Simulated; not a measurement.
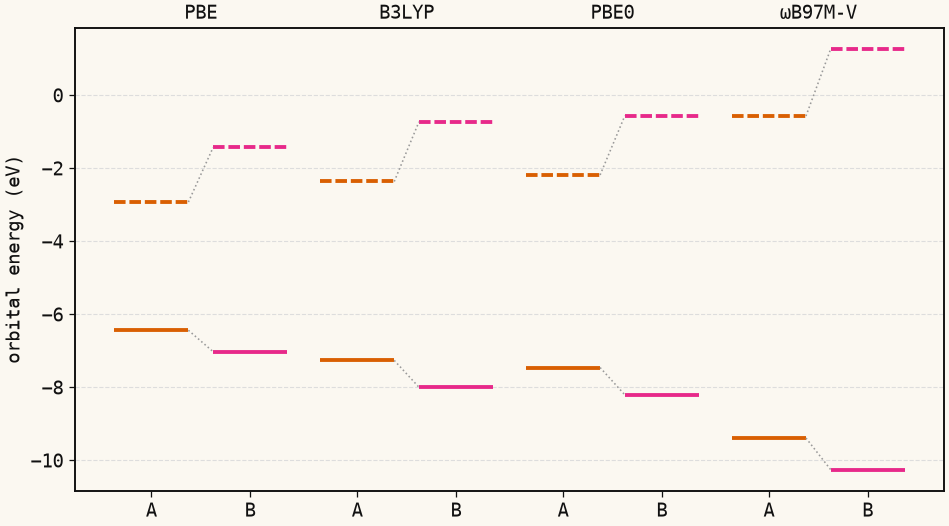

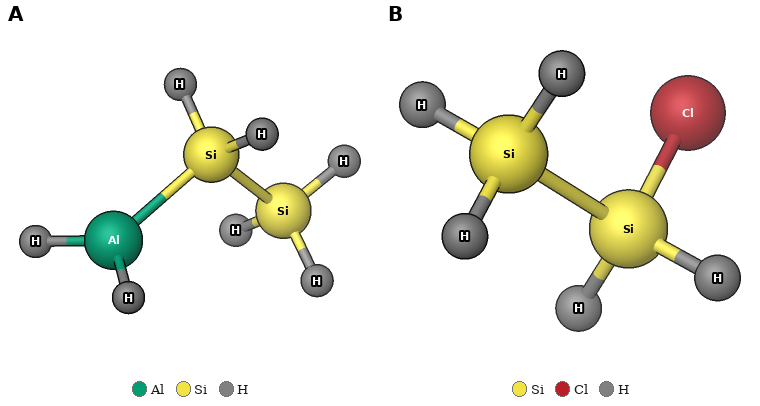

One change: A, AlSi₂H₇ (SMILES [AlH2][SiH2][SiH3]), becomes B, Si₂H₅Cl (SMILES [SiH3][SiH2]Cl). AlH₂ on Si is replaced by Cl. HOMO (solid) and LUMO (dashed) computed in def2-TZVPP at PBE0-D4/def2-TZVP geometries, both minima by their frequencies, gas phase. Empty levels above zero depend strongly on the basis.

Question: What does the change do to HOMO and LUMO?

Answer: PBE: the HOMO falls by 0.59 eV, the LUMO rises by 1.49 eV, and the separation goes from 3.51 to 5.59 eV. B3LYP: the HOMO falls by 0.73 eV, the LUMO rises by 1.63 eV, and the separation goes from 4.90 to 7.27 eV. PBE0: the HOMO falls by 0.75 eV, the LUMO rises by 1.62 eV, and the separation goes from 5.27 to 7.64 eV. ωB97M-V: the HOMO falls by 0.87 eV, the LUMO rises by 1.84 eV, and the separation goes from 8.82 to 11.52 eV.

Question: Do the functionals agree on the effect?

Answer: They agree on the direction for both levels; the HOMO shift lies between −0.87 and −0.59 eV and the LUMO shift between 1.49 and 1.84 eV, while the separations themselves differ by up to 5.9 eV between functionals.
